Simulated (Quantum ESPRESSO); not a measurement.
# W(110), 5 layers against a metal electrode: a series in the charge of the slab, part 2 of 4

Aim: how the results for W(110), 5 layers against a metal electrode change with the charge of the slab.

Quantum ESPRESSO 7.5; plane-wave DFT, PBE, GBRV ultrasoft pseudopotentials.

So far. Step 2 (Relaxing cell and ions of the reference):  The last row is no step: it is a fresh SCF in the final cell with a new plane-wave basis, -1 meV from the row before.

### Step 3. Relaxing the ions of the reference

What the set-up leaves free in this member is relaxed.

System of this step: W(110), 5 layers. The cell holds 5 atoms: 5 W. Its edges and angles: a = 2.756 Å, b = 2.756 Å, c = 24.106 Å, α = 90.0°, β = 90.0°, γ = 70.5°. It derives from W. Vacuum lies along c.

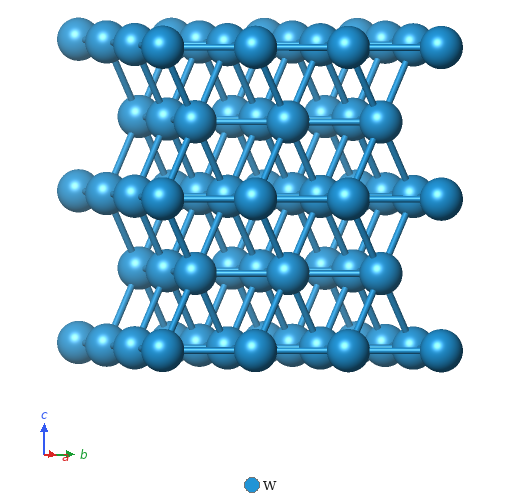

The cell of this step (tungsten blue). 3×3×1 cells are drawn. Some periodic images of atoms are drawn too.

File ref.relax.in:

```
&control
  prefix = 'ref.relax'
  outdir = './out'
  pseudo_dir = './pseudo'
  nstep = 40
  forc_conv_thr = 0.001
  calculation = 'relax'
/
&system
  ibrav = 0
  nat = 5
  ntyp = 1
  ecutwfc = 40
  ecutrho = 200
  occupations = 'smearing'
  smearing = 'mv'
  degauss = 0.02
/
&electrons
  conv_thr = 1e-08
  mixing_beta = 0.4
  electron_maxstep = 120
  mixing_mode = 'local-TF'
/
&ions
/
ATOMIC_SPECIES
  W   183.8400  w_pbe_v1.2.uspp.F.UPF
CELL_PARAMETERS angstrom
  2.25011911967543 -1.59107448800000 0.00000000000000
  2.25011911967543 1.59107448800000 0.00000000000000
  0.00000000000000 0.00000000000000 24.10561402300550
ATOMIC_POSITIONS crystal
  W   0.000000000000 0.000000000000 0.313311611351
  W   0.500000000000 0.500000000000 0.406655805675
  W   0.000000000000 0.000000000000 0.500000000000 0 0 0
  W   0.500000000000 0.500000000000 0.593344194325
  W   0.000000000000 0.000000000000 0.686688388649
K_POINTS automatic
  12 12 1 0 0 0
```

On the command line:

```sh
> OMP_NUM_THREADS=1 mpirun -n 4 pw.x -nk 4 -in ref.relax.in > ref.relax.out
```

What it wrote:

```text
[banner, memory and clock lines left out]
Program PWSCF v.7.5 starts

          URL

     Message from routine setup:
     using ibrav=0 with symmetry is DISCOURAGED, use correct ibrav instead

     G-vector sticks info

     bravais-lattice index     =            0
     lattice parameter (alat)  =       5.2077  a.u.
     unit-cell volume          =    1164.7717 (a.u.)^3
     number of atoms/cell      =            5
     number of atomic types    =            1
     number of electrons       =        70.00
     number of Kohn-Sham states=           42
     kinetic-energy cutoff     =      40.0000  Ry
     charge density cutoff     =     200.0000  Ry
     scf convergence threshold =      1.0E-08
     mixing beta               =       0.4000
     number of iterations used =            8  local-TF  mixing
     energy convergence thresh.=      1.0E-04
     force convergence thresh. =      1.0E-03
     Exchange-correlation= SLA  PW   PBE  PBE
                           (   1   4   3   4   0   0   0)
     nstep                     =           40

     celldm(1)=   5.207749  celldm(2)=   0.000000  celldm(3)=   0.000000
     celldm(4)=   0.000000  celldm(5)=   0.000000  celldm(6)=   0.000000

     crystal axes: (cart. coord. in units of alat)
               a(1) = (   0.816497  -0.577350   0.000000 )
               a(2) = (   0.816497   0.577350   0.000000 )
               a(3) = (   0.000000   0.000000   8.747160 )

     reciprocal axes: (cart. coord. in units 2 pi/alat)
               b(1) = (  0.612372 -0.866025  0.000000 )
               b(2) = (  0.612372  0.866025 -0.000000 )
               b(3) = ( -0.000000  0.000000  0.114323 )

     PseudoPot. # 1 for W  read from file:
     ./pseudo/w_pbe_v1.2.uspp.F.UPF
     Pseudo is Ultrasoft + core correction, Zval = 14.0
     Generated by new atomic code, or converted to UPF format
     Using radial grid of  923 points,  8 beta functions with:
                l(1) =   0
                l(2) =   0
                l(3) =   0
                l(4) =   1
                l(5) =   1
                l(6) =   2
                l(7) =   2
                l(8) =   3
     Q(r) pseudized with  6 coefficients,  rinner =    1.350   1.350   1.350
                                                       1.350   1.350   1.350
                                                       1.350

     atomic species   valence    mass     pseudopotential
     W                14.00   183.84000     W ( 1.00)

      8 Sym. Ops., with inversion, found

   Cartesian axes

     site n.     atom                  positions (alat units)
         1        W      tau(   1) = (   0.0000000   0.0000000   2.7405867  )
         2        W      tau(   2) = (   0.8164966   0.0000000   3.5570833  )
         3        W      tau(   3) = (   0.0000000   0.0000000   4.3735799  )
         4        W      tau(   4) = (   0.8164966   0.0000000   5.1900765  )
         5        W      tau(   5) = (   0.0000000   0.0000000   6.0065730  )

     number of k points=    43  Marzari-Vanderbilt smearing, width (Ry)=  0.0200
                       cart. coord. in units 2pi/alat
        k(    1) = (   0.0000000   0.0000000   0.0000000), wk =   0.0138889
        k(    2) = (   0.0510310   0.0721688   0.0000000), wk =   0.0555556
        k(    3) = (   0.1020621   0.1443376   0.0000000), wk =   0.0555556
        k(    4) = (   0.1530931   0.2165064   0.0000000), wk =   0.0555556
        k(    5) = (   0.2041241   0.2886751   0.0000000), wk =   0.0555556
        k(    6) = (   0.2551552   0.3608439   0.0000000), wk =   0.0555556
        k(    7) = (  -0.3061862  -0.4330127   0.0000000), wk =   0.0277778
        k(    8) = (   0.1020621  -0.0000000   0.0000000), wk =   0.0277778
        k(    9) = (   0.1530931   0.0721688   0.0000000), wk =   0.0555556
        k(   10) = (   0.2041241   0.1443376   0.0000000), wk =   0.0555556
        k(   11) = (   0.2551552   0.2165064   0.0000000), wk =   0.0555556
        k(   12) = (   0.3061862   0.2886751   0.0000000), wk =   0.0555556
        k(   13) = (  -0.2551552  -0.5051815   0.0000000), wk =   0.0555556
        k(   14) = (  -0.2041241  -0.4330127   0.0000000), wk =   0.0555556
        k(   15) = (  -0.1530931  -0.3608439   0.0000000), wk =   0.0555556
        k(   16) = (  -0.1020621  -0.2886751   0.0000000), wk =   0.0555556
        k(   17) = (  -0.0510310  -0.2165064   0.0000000), wk =   0.0555556
        k(   18) = (  -0.0000000  -0.1443376   0.0000000), wk =   0.0277778
        k(   19) = (   0.2041241  -0.0000000   0.0000000), wk =   0.0277778
        k(   20) = (   0.2551552   0.0721688   0.0000000), wk =   0.0555556
        k(   21) = (   0.3061862   0.1443376   0.0000000), wk =   0.0555556
        k(   22) = (   0.3572173   0.2165064   0.0000000), wk =   0.0555556
        k(   23) = (  -0.2041241  -0.5773503   0.0000000), wk =   0.0555556
        k(   24) = (  -0.1530931  -0.5051815   0.0000000), wk =   0.0555556
        k(   25) = (  -0.1020621  -0.4330127   0.0000000), wk =   0.0555556
        k(   26) = (  -0.0510310  -0.3608439   0.0000000), wk =   0.0555556
        k(   27) = (   0.0000000  -0.2886751   0.0000000), wk =   0.0277778
        k(   28) = (   0.3061862   0.0000000   0.0000000), wk =   0.0277778
        k(   29) = (   0.3572173   0.0721688   0.0000000), wk =   0.0555556
        k(   30) = (   0.4082483   0.1443376   0.0000000), wk =   0.0555556
        k(   31) = (  -0.1530931  -0.6495191   0.0000000), wk =   0.0555556
        k(   32) = (  -0.1020621  -0.5773503   0.0000000), wk =   0.0555556
        k(   33) = (  -0.0510310  -0.5051815   0.0000000), wk =   0.0555556
        k(   34) = (   0.0000000  -0.4330127   0.0000000), wk =   0.0277778
        k(   35) = (   0.4082483  -0.0000000   0.0000000), wk =   0.0277778
        k(   36) = (   0.4592793   0.0721688   0.0000000), wk =   0.0555556
        k(   37) = (  -0.1020621  -0.7216878   0.0000000), wk =   0.0555556
        k(   38) = (  -0.0510310  -0.6495191   0.0000000), wk =   0.0555556
        k(   39) = (  -0.0000000  -0.5773503   0.0000000), wk =   0.0277778
        k(   40) = (   0.5103104  -0.0000000   0.0000000), wk =   0.0277778
        k(   41) = (  -0.0510310  -0.7938566   0.0000000), wk =   0.0555556
        k(   42) = (   0.0000000  -0.7216878   0.0000000), wk =   0.0277778
        k(   43) = (  -0.6123724   0.0000000   0.0000000), wk =   0.0138889

     Dense  grid:    55803 G-vectors     FFT dimensions: (  24,  24, 216)

     Smooth grid:    39855 G-vectors     FFT dimensions: (  24,  24, 192)

     Initial potential from superposition of free atoms

[...]
-66.1840 -66.1801 -66.1381 -66.0357 -66.0357 -30.9527 -30.9090 -30.8741
   -30.7147 -30.6813 -30.5602 -30.5106 -30.4429 -30.4369 -30.2903 -30.2697
   -30.1686 -30.1184 -30.0344 -30.0138   3.3296   3.3608   3.6781   3.7186
     4.1969   4.3321   4.7443   4.9299   5.2098   5.3811   5.7538   6.2737
     6.8871   7.2216   7.2547   8.0544   8.1017   8.9886   9.8595  10.3948
    10.4062  10.9806

          k =-0.0510-0.5052 0.0000 (  4972 PWs)   bands (ev):

   -66.1879 -66.1875 -66.1500 -66.0452 -66.0452 -30.9025 -30.8334 -30.8059
   -30.6454 -30.6231 -30.5586 -30.4766 -30.4293 -30.3641 -30.3051 -30.2669
   -30.1868 -30.1003 -30.0642 -30.0144   3.3422   3.3960   3.6633   4.0767
     4.5119   4.5577   4.8179   4.8545   5.2608   5.5168   6.0447   6.3007
     6.5644   7.1507   7.2618   7.5095   8.2892   9.3214   9.9563  10.4216
    10.5024  10.9586

          k = 0.0000-0.4330 0.0000 (  4984 PWs)   bands (ev):

   -66.2015 -66.2008 -66.1628 -66.0580 -66.0580 -30.8645 -30.8060 -30.7440
   -30.6380 -30.4982 -30.4605 -30.3932 -30.3740 -30.3590 -30.1957 -30.1869
   -30.1858 -30.0788 -30.0703 -29.9984   2.8094   3.0920   3.6193   4.3000
     4.7522   4.8011   4.9123   5.0438   5.0464   5.5464   5.9864   6.2065
     6.3035   6.7993   6.9638   7.1320   8.2410   9.1956   9.4520  10.0367
    10.5096  10.8648

          k = 0.4082-0.0000 0.0000 (  4942 PWs)   bands (ev):

   -66.2050 -66.1885 -66.1283 -66.0323 -66.0319 -30.8111 -30.7838 -30.7655
   -30.7013 -30.6015 -30.5565 -30.5199 -30.4463 -30.4438 -30.3330 -30.3212
   -30.1400 -30.1236 -30.0762 -29.9376   1.9162   2.7523   3.0877   3.2947
     3.4531   3.6885   4.3219   4.8424   5.2550   5.7043   6.1590   7.3923
     7.4184   7.8154   8.3393   8.5941   9.0704   9.1160   9.3899   9.5128
    10.0218  10.1550

          k = 0.4593 0.0722 0.0000 (  4976 PWs)   bands (ev):

   -66.1920 -66.1770 -66.1193 -66.0228 -66.0225 -30.9218 -30.8749 -30.7820
   -30.7456 -30.6412 -30.6022 -30.5855 -30.5019 -30.5012 -30.3669 -30.3101
   -30.1756 -30.1620 -30.0642 -29.9461   2.2196   2.9713   2.9715   3.0389
     3.4563   3.5913   4.1455   4.6687   4.9950   5.4250   6.2303   7.4293
     7.7547   7.8627   8.3888   8.9990   9.2120   9.2589   9.5050   9.8940
    10.7213  11.0713

          k =-0.1021-0.7217 0.0000 (  4984 PWs)   bands (ev):

   -66.1822 -66.1702 -66.1169 -66.0193 -66.0191 -30.9656 -30.9244 -30.8414
   -30.7397 -30.6831 -30.6312 -30.6128 -30.5438 -30.4888 -30.4160 -30.2928
   -30.1958 -30.1845 -30.0459 -29.9745   2.6988   2.9733   3.1037   3.3868
     3.5285   3.7267   4.3646   4.6193   4.7851   5.0170   6.2096   6.7017
     7.8639   7.9661   8.1129   9.0668   9.3534   9.5552   9.6362  10.0760
    10.4074  11.1023

          k =-0.0510-0.6495 0.0000 (  4984 PWs)   bands (ev):

   -66.1779 -66.1700 -66.1225 -66.0227 -66.0227 -30.9177 -30.8879 -30.8311
   -30.7605 -30.6833 -30.6397 -30.6295 -30.5210 -30.5094 -30.4217 -30.3235
   -30.2142 -30.1557 -30.0375 -30.0202   3.2268   3.3127   3.4123   3.7717
     3.8538   3.9437   4.6309   4.6668   4.8402   4.9440   6.0070   6.0752
     7.1642   7.9509   8.0203   8.4950   9.4242   9.9112  10.1719  10.2903
    10.4288  11.0868

          k =-0.0000-0.5774 0.0000 (  4978 PWs)   bands (ev):

   -66.1798 -66.1763 -66.1348 -66.0322 -66.0322 -30.8484 -30.8155 -30.7918
   -30.7351 -30.7152 -30.6157 -30.6023 -30.4416 -30.4316 -30.4276 -30.3477
   -30.2039 -30.1322 -30.0619 -30.0360   3.6462   3.7427   3.8079   3.8868
     4.1460   4.1592   4.4937   4.8797   5.0207   5.6075   5.6900   6.0698
     6.6803   7.6614   7.6825   7.7827   9.0663   9.7846  10.2435  10.6134
    10.6275  10.7328

          k = 0.5103-0.0000 0.0000 (  4964 PWs)   bands (ev):

   -66.1829 -66.1677 -66.1096 -66.0133 -66.0129 -31.0128 -30.9459 -30.7969
   -30.7188 -30.6827 -30.6108 -30.6094 -30.5991 -30.5751 -30.3962 -30.3170
   -30.2133 -30.1958 -30.0700 -29.9371   2.0818   2.6252   2.6984   2.8071
     3.3193   3.3574   3.7477   4.6689   4.9124   5.8606   6.1587   7.6802
     8.1635   8.3232   8.8876   8.9551   9.7679   9.7891   9.8951  11.1440
    11.7003  11.7602

          k =-0.0510-0.7939 0.0000 (  4986 PWs)   bands (ev):

   -66.1768 -66.1628 -66.1065 -66.0098 -66.0095 -31.0492 -30.9789 -30.8270
   -30.7210 -30.7057 -30.6475 -30.6375 -30.6251 -30.5640 -30.4261 -30.3107
   -30.2230 -30.2193 -30.0604 -29.9470   2.2214   2.6234   2.6268   2.8770
     3.3598   3.3602   3.7556   4.6808   4.7779   5.5319   6.4076   7.1571
     8.2489   8.5241   9.1420   9.1537   9.5695   9.8517  10.1034  11.3914
    11.5708  11.8788

          k = 0.0000-0.7217 0.0000 (  5000 PWs)   bands (ev):

   -66.1751 -66.1636 -66.1110 -66.0133 -66.0131 -31.0072 -30.9377 -30.7837
   -30.7679 -30.7370 -30.6420 -30.6101 -30.6026 -30.5941 -30.4412 -30.3264
   -30.2320 -30.1935 -30.0470 -29.9776   2.6623   2.8192   2.9395   3.2770
     3.5247   3.6791   4.1722   4.6343   4.7750   5.0851   6.3272   6.3925
     7.7183   8.4761   8.8130   9.0510   9.8289  10.1440  10.2726  11.1012
    11.3146  11.4248

          k =-0.6124 0.0000 0.0000 (  4958 PWs)   bands (ev):

   -66.1748 -66.1600 -66.1027 -66.0063 -66.0060 -31.0855 -31.0118 -30.8507
   -30.7118 -30.6893 -30.6751 -30.6661 -30.6273 -30.5668 -30.4237 -30.3092
   -30.2400 -30.2222 -30.0667 -29.9359   2.0476   2.4445   2.4973   2.6841
     3.1939   3.2793   3.5396   4.6820   4.7926   5.7538   6.4908   7.6068
     8.3164   8.6991   8.7983   9.6441   9.7082   9.8366   9.9190  11.8356
    11.9495  12.6584

     the Fermi energy is     7.9124 ev

!    total energy              =    -795.47093539 Ry
     estimated scf accuracy    <          7.3E-11 Ry
     smearing contrib. (-TS)   =      -0.00080355 Ry
     internal energy E=F+TS    =    -795.47013184 Ry

     The total energy is F=E-TS. E is the sum of the following terms:
     one-electron contribution =   -5427.98739000 Ry
     hartree contribution      =    2718.72913327 Ry
     xc contribution           =    -205.92232464 Ry
     ewald contribution        =    2119.71044952 Ry

     convergence has been achieved in  11 iterations

     negative rho (up, down):  3.373E-01 0.000E+00

     Forces acting on atoms (cartesian axes, Ry/au):

     atom    1 type  1   force =     0.00000000    0.00000000    0.00214179
     atom    2 type  1   force =     0.00000000    0.00000000    0.00499904
     atom    3 type  1   force =     0.00000000    0.00000000    0.00000000
     atom    4 type  1   force =     0.00000000    0.00000000   -0.00499904
     atom    5 type  1   force =     0.00000000    0.00000000   -0.00214179

     Total force =     0.007691     Total SCF correction =     0.000037
     Energy error            =      6.8E-05 Ry
     Gradient error          =      5.0E-03 Ry/Bohr

     number of scf cycles    =   5
     number of bfgs steps    =   4

     energy             old  =    -795.4708671606 Ry
     energy             new  =    -795.4709353929 Ry

     CASE: energy            _new < energy            _old

     WARNING: bfgs curvature condition failed, Theta= 0.994
     new trust radius        =       0.0091238636 bohr
     new conv_thr            =            1.0E-10 Ry

ATOMIC_POSITIONS (crystal)
W                0.0000000000        0.0000000000        0.3151754133
W                0.5000000000        0.5000000000        0.4056989787
W                0.0000000000        0.0000000000        0.5000000000    0   0   0
W                0.5000000000        0.5000000000        0.5943010213
W                0.0000000000        0.0000000000        0.6848245867

     XML data file
     NEW-OLD atomic charge density approx. for the potential

     negative rho (up, down):  3.377E-01 0.000E+00

     per-process dynamical memory:   101.0 Mb

     Self-consistent Calculation

     iteration #  1     ecut=    40.00 Ry     beta= 0.40
     Davidson diagonalization with overlap
     ethr =  1.00E-06,  avg # of iterations =  4.1

     negative rho (up, down):  3.377E-01 0.000E+00

     total energy              =    -795.47101728 Ry
     estimated scf accuracy    <       0.00044084 Ry

     iteration #  2     ecut=    40.00
```

Elapsed: 14 min, on 4 MPI ranks of Intel Xeon at 2.70GHz, shared host; peak memory 0.82 GiB; 57 min of CPU time.

Relaxation path:

| step | energy less that of the first step (eV) | largest force (eV/Å) |
| --- | --- | --- |
| 1 | 0.0000 | 0.5822 |
| 2 | -0.0219 | 0.3932 |
| 3 | -0.0337 | 0.2100 |
| 4 | -0.0365 | 0.1150 |
| 5 | -0.0375 | 0.1285 |
| 6 | -0.0386 | 0.1203 |
| 7 | -0.0401 | 0.0894 |
| 8 | -0.0413 | 0.0236 |

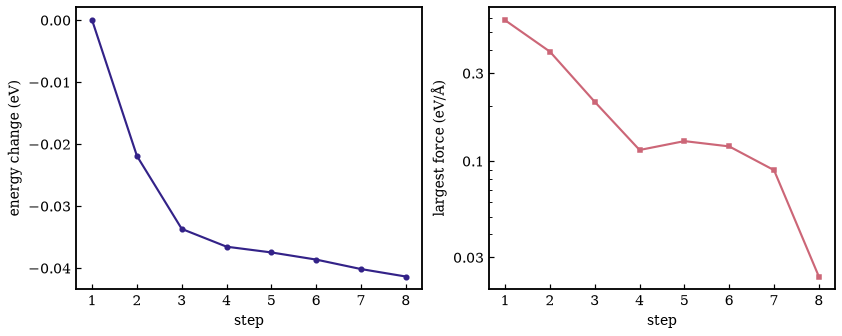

Energy and largest force along the relaxation.

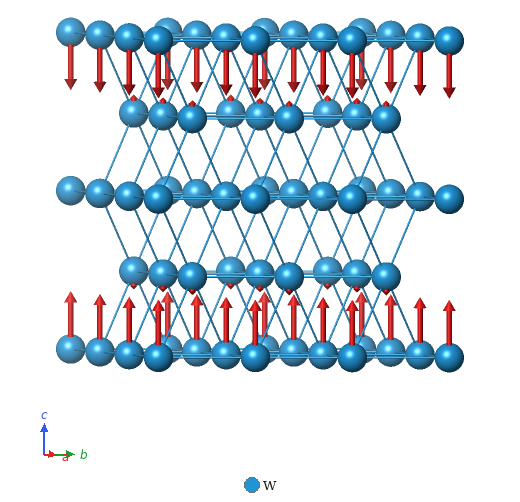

Displacements in the relaxation, exaggerated; the longest in the cell stands for 0.06 Å. 3×3×1 cells are drawn. Some periodic images of atoms are drawn too.

The atoms that moved most (Å):

| atom | dx | dy | dz | length |
| --- | --- | --- | --- | --- |
| W1 | 0.000 | 0.000 | 0.063 | 0.063 |
| W5 | 0.000 | 0.000 | -0.063 | 0.063 |
| W2 | 0.000 | 0.000 | -0.008 | 0.008 |
| W4 | 0.000 | 0.000 | 0.008 | 0.008 |

The relaxation lowers the energy by 8 meV an atom. On the free atoms the largest force ends at 0.024 eV/Å.

Numbers from this step:

| Quantity | Value |
| --- | --- |
| free energy | -10822.9373 eV |
| Fermi energy | 7.913 eV |

[end of part 2 of 4]

[Logs are printed without paths, hosts, clocks, repeated set-up lines and the standing remarks that a program may print on its own settings, such as how far it seeks lower states.]

[Hosts, paths, dates, database ids (printed as entryN), source tags and the programs' standing remarks are cut or masked in the printed files.]

[Maps of the electrostatic potential energy from the unnamed code leave out the sawtooth potential of an applied field or a dipole correction, so their vacuum need not be flat; planar profiles and work functions include it.]
